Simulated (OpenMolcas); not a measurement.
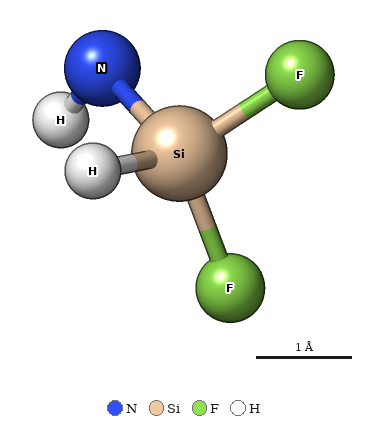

The structure (ball-and-stick view, seen at an oblique angle).

**Run report: SiNH$_{2}$F$_{2}$, excited-state calculation (part 1 of 2)**

SiNH$_{2}$F$_{2}$, multiplicity 2, computed with CASPT2/ANO-XS-VDZP, DKH2 (OpenMolcas 26.06).

Some settings of this run were made unusual or wrong on purpose. The geometry comes from this level: PBE0-D4/def2-TZVP.

### Input
```
* F2H2NSi CASPT2

&GATEWAY
  Coord
  6
  angstrom
  N       -0.025400       1.001700      -0.903700
  Si       0.188000      -0.244900       0.273000
  F        1.578700      -0.941400      -0.004700
  F       -0.908600      -1.390200       0.207400
  H       -0.977800       1.156700      -1.236500
  H        0.187200       0.354100       1.618300
  Basis=ANO-XS-VDZP
  Group=NoSym

&SEWARD
  Relativistic=R02E00

&RASSCF
  FileOrb=$CurrDir/step2.RasOrb
  Spin=2
  Nactel=7 0 0
  Inactive=17
  Ras2=7
  CIRoot=2 2 1
  OrbListing=Nothing
  OrbAppear=Compact

&CASPT2
  Multistate=all
  IPEA=3
```

Run on 1 thread of Intel Xeon (Granite Rapids), 64 GiB of memory available, shared host.

Launch command:
```bash
export MOLCAS_MEM=1860
pymolcas step20.inp > step20.log
```

### The program's output
```
--- Start Module: gateway ---

                                              &GATEWAY

                       available to each process: 1.9 GB of memory, 1 thread

++    Symmetry information:
      ---------------------

                    Character Table for C1

                             E
                    a        1  x, y, xy, Rz, z, xz, Ry, yz, Rx, I
--

++    Basis set information:
      ----------------------

      Basis set label: N.ANO-XS...3S2P1D.

      Electronic valence basis set:
      ------------------
      Associated Effective Charge   7.000000 au
      Associated Actual Charge      7.000000 au
      Nuclear Model: Finite nucleus - Gaussian distribution
        Gaussian exponent, Xi/bohr**(-2):  6.28656E+08

      Shell  nPrim  nBasis  Cartesian Spherical Contaminant
         s       8       3        X
         p       4       2        X
         d       1       1                 X

      Basis set label: SI.ANO-XS...4S3P1D.

      Electronic valence basis set:
      ------------------
      Associated Effective Charge  14.000000 au
      Associated Actual Charge     14.000000 au
      Nuclear Model: Finite nucleus - Gaussian distribution
        Gaussian exponent, Xi/bohr**(-2):  4.34677E+08

      Shell  nPrim  nBasis  Cartesian Spherical Contaminant
         s      11       4        X
         p       7       3        X
         d       1       1                 X

      Basis set label: F.ANO-XS...3S2P1D.

      Electronic valence basis set:
      ------------------
      Associated Effective Charge   9.000000 au
      Associated Actual Charge      9.000000 au
      Nuclear Model: Finite nucleus - Gaussian distribution
        Gaussian exponent, Xi/bohr**(-2):  5.35469E+08

      Shell  nPrim  nBasis  Cartesian Spherical Contaminant
         s       8       3        X
         p       4       2        X
         d       1       1                 X

      Basis set label: H.ANO-XS...2S1P.

      Electronic valence basis set:
      ------------------
      Associated Effective Charge   1.000000 au
      Associated Actual Charge      1.000000 au
      Nuclear Model: Finite nucleus - Gaussian distribution
        Gaussian exponent, Xi/bohr**(-2):  2.12482E+09

      Shell  nPrim  nBasis  Cartesian Spherical Contaminant
         s       4       2        X
         p       1       1        X
--

++    Molecular structure info:
      -------------------------

                    ************************************************
                    **** Cartesian Coordinates / bohr, angstrom ****
                    ************************************************

     Center  Label                x              y              z                     x              y              z
        1      N1              -0.047999       1.892939      -1.707745             -0.025400       1.001700      -0.903700
        2      SI2              0.355269      -0.462794       0.515895              0.188000      -0.244900       0.273000
        3      F3               2.983311      -1.778988      -0.008882              1.578700      -0.941400      -0.004700
        4      F4              -1.717005      -2.627097       0.391929             -0.908600      -1.390200       0.207400
        5      H5              -1.847774       2.185846      -2.336646             -0.977800       1.156700      -1.236500
        6      H6               0.353757       0.669152       3.058144              0.187200       0.354100       1.618300

                    ***************************************
                    *    InterNuclear Distances / bohr    *
                    ***************************************

               1 N1            2 SI2           3 F3            4 F4            5 H5            6 H6
    1 N1       0.000000
    2 SI2      3.264457        0.000000
    3 F3       5.055494        2.985693        0.000000
    4 F4       5.255943        2.998982        4.793006        0.000000
    5 H5       1.928860        4.472772        6.669166        5.534135        0.000000
    6 H6       4.936878        2.782864        4.723832        4.718264        6.020869        0.000000

                    *******************************************
                    *    InterNuclear Distances / angstrom    *
                    *******************************************

               1 N1            2 SI2           3 F3            4 F4            5 H5            6 H6
    1 N1       0.000000
    2 SI2      1.727476        0.000000
    3 F3       2.675252        1.579961        0.000000
    4 F4       2.781325        1.586993        2.536350        0.000000
    5 H5       1.020709        2.366889        3.529171        2.928538        0.000000
    6 H6       2.612483        1.472628        2.499744        2.496798        3.186107        0.000000

                    **************************************
                    *    Valence Bond Angles / degree    *
                    **************************************
                          Atom centers                 Phi
                      3 F3       2 SI2      4 F4       106.43
                      3 F3       2 SI2      6 H6       109.90
                      4 F4       2 SI2      6 H6       109.33
--

            Nuclear Potential Energy            175.74595310 au

--- Stop Module: gateway /rc=_RC_ALL_IS_WELL_ ---

--- Start Module: seward ---

                                              &SEWARD

                       available to each process: 1.9 GB of memory, 1 thread

               SEWARD will generate:
                  Multipole Moment integrals up to order  2
                  Kinetic Energy integrals
                  Nuclear Attraction integrals (finite nuclei - Gaussian type)
                  One-Electron Hamiltonian integrals
                  Velocity integrals
                  Relativistic Douglas-Kroll-Hess integrals:
                    - Parametrization         : EXP
                    - DKH order of Hamiltonian: 2
                    - DKH order of Properties : 0
                         - multipole moment operators
                         - electric potential operators
                         - contact operators
                  Orbital angular momentum around (  0.3881  -0.8205  -0.0180 )
                  Velocity quadrupole around (  0.3881  -0.8205  -0.0180 )
                  Two-Electron Repulsion integrals

                   Integrals are discarded if absolute value <: 1.00E-14
                   Integral cutoff threshold is set to       <: 1.00E-16

            Nuclear Potential Energy            175.74595310 au

      Basis set specifications :
      Symmetry species         a
      Basis functions           70

--- Stop Module: seward /rc=_RC_ALL_IS_WELL_ ---
--- Module seward spent 1 second ---

--- Start Module: rasscf ---

                                              &RASSCF

                       available to each process: 1.9 GB of memory, 1 thread

      Header of the ONEINT file:
      --------------------------

      OrdInt status: non-squared

      Cartesian coordinates in angstrom:
      -----------------------------------------------------
      No.  Label        X            Y            Z
      -----------------------------------------------------
       1   N1        -0.02540000   1.00170000  -0.90370000
       2   SI2        0.18800000  -0.24490000   0.27300000
       3   F3         1.57870000  -0.94140000  -0.00470000
       4   F4        -0.90860000  -1.39020000   0.20740000
       5   H5        -0.97780000   1.15670000  -1.23650000
       6   H6         0.18720000   0.35410000   1.61830000
      -----------------------------------------------------
      Nuclear repulsion energy =  175.74595310

++    Wave function specifications:
      -----------------------------

      Number of closed shell electrons          34
      Number of electrons in active shells       7
      Max number of holes in RAS1 space          0
      Max nr of electrons in RAS3 space          0
      Number of inactive orbitals               17
      Number of active orbitals                  7
      Number of secondary orbitals              46
      Spin quantum number                      0.5
      State symmetry                             1
--

++    Orbital specifications:
      -----------------------

      Symmetry species                           1
                                                 a
      Frozen orbitals                            0
      Inactive orbitals                         17
      Active orbitals                            7
      RAS1 orbitals                              0
      RAS2 orbitals                              7
      RAS3 orbitals                              0
      Secondary orbitals                        46
      Deleted orbitals                           0
      Number of basis functions                 70
--

++    CI expansion specifications:
      ----------------------------

      Number of CSFs                           784
      Number of determinants                  1225
      Number of root(s) required                 2
      Root chosen for geometry opt.              2
      CI roots used                              1     2
      weights                                0.500 0.500
      highest root included in the CI            2
      max. size of the explicit Hamiltonian    200
--

++    Optimization specifications:
      ----------------------------

      RASSCF algorithm: Conventional
      Maximum number of macro iterations       200
      Maximum number of SX iterations          100
      Threshold for RASSCF energy            1.000E-08
      Threshold for max MO rotation          1.000E-01
      Threshold for max BLB element          1.000E-04
      Level shift parameter                  5.000E-01
      Make Quasi-Newton update
--

      The MO-coefficients are taken from the file:
      step2.RasOrb
      Title: RASSCF average (pseudo-natural) orbitals

      Total molecular charge    0.00

      ************************************************************************************************************************
      *                                            Wave function control section                                             *
      ************************************************************************************************************************

                                         RASSCF iterations: Energy and convergence statistics
                                         ----------------------------------------------------

          iter iter root      energy       change     param      element    value   shift minimum  type update hh:mm:ss
 Nr of preliminary CI iterations:   4
        1   1    5    0  -544.33554795    0.00E+00  -5.33E-05   20  58 1 -1.31E-05   0.26   0.00    SX    NO    0:00:00
        2   1    4    0  -544.33554795   -3.38E-09   2.48E-05   20  25 1 -4.13E-06   0.26   0.00    SX    NO    0:00:00
        3   1    4    0  -544.33554795   -3.97E-10   1.22E-05   17  23 1  2.04E-06   0.26   0.00    SX    NO    0:00:00
        4   4    5    0  -544.33554812   -1.65E-07* -3.56E-05   20  58 1  1.16E-05   0.26   0.00    SX    NO    0:00:00
        5   1    4    0  -544.33554812   -1.89E-09  -2.26E-05   17  27 1 -3.54E-06   0.26   1.29    QN   YES    0:00:00
      Convergence after  5 iterations
        6   1    4    0  -544.33554812   -2.39E-10  -2.26E-05   20  49 1 -1.31E-06   0.26   1.29    QN   YES    0:00:00

      ************************************************************************************************************************
                                                      Wave function printout:
                       occupation of active orbitals, and spin coupling of open shells (u,d: Spin up or down)
      ************************************************************************************************************************

      Note: transformation to natural orbitals
      has been made, which may change the order of the CSFs.

      printout of CI-coefficients larger than  0.05 for root  1
      energy=    -544.349170
      conf/sym  1111111     Coeff  Weight
             1  222u000   0.98469 0.96962
             2  22u2000  -0.05957 0.00355
            75  u220d0u   0.05146 0.00265
           125  022u200   0.07495 0.00562

      printout of CI-coefficients larger than  0.05 for root  2
      energy=    -544.321926
      conf/sym  1111111     Coeff  Weight
             1  222u000   0.05977 0.00357
             2  22u2000   0.98192 0.96416
            61  22u0002  -0.06783 0.00460
           197  02u2200   0.07357 0.00541

      Natural orbitals and occupation numbers for root  1
      sym 1:   1.977904   1.980514   1.996721   0.994222   0.022542   0.020135   0.007962

      Natural orbitals and occupation numbers for root  2
      sym 1:   1.976355   1.986327   0.998178   1.977469   0.022983   0.016909   0.021779

      ************************************************************************************************************************
      *                                                    Final results                                                     *
      ************************************************************************************************************************

++    Final optimization conditions:
      ------------------------------

      Average CI energy                            -544.33554812
      RASSCF energy for state  2                   -544.32192607
      Super-CI energy                                -0.00000000
      RASSCF energy change                            0.00000000
      Max change in MO coefficients               1.934E-05
      Max non-diagonal density matrix element    -2.260E-05
      Maximum BLB matrix element                 -1.312E-06
      (orbital pair  20,  49 in symmetry   1)
      Norm of electronic gradient            6.750E-02
--

      Final state energy(ies):
      ------------------------

::    RASSCF root number  1 Total energy:   -544.34917016
::    RASSCF root number  2 Total energy:   -544.32192607
      Von Neumann Entropy (Root   1) =  0.70494

      Mulliken population analysis for root number:  1
      -----------------------------------------------

++    Molecular charges:
      ------------------

      Mulliken charges per centre
      ---------------------------

                N1      SI2     F3      F4      H5      H6
      Total    7.4819 12.7958  9.4357  9.4448  0.7464  1.0954

      N-E     -0.4819  1.2042 -0.4357 -0.4448  0.2536 -0.0954

      Total electronic charge=   41.000000

      Total            charge=   -0.000000
--

      Expectation values of various properties for root number:  1
      -----------------------------------------------------------

++    Molecular properties:
      ---------------------
```

Time and hardware: the OpenMolcas run behind this (6 atoms in its input) took 5.7 s of wall time on one thread of Intel Xeon 6975P-C (Granite Rapids). The machine was shared, so the time is rough.
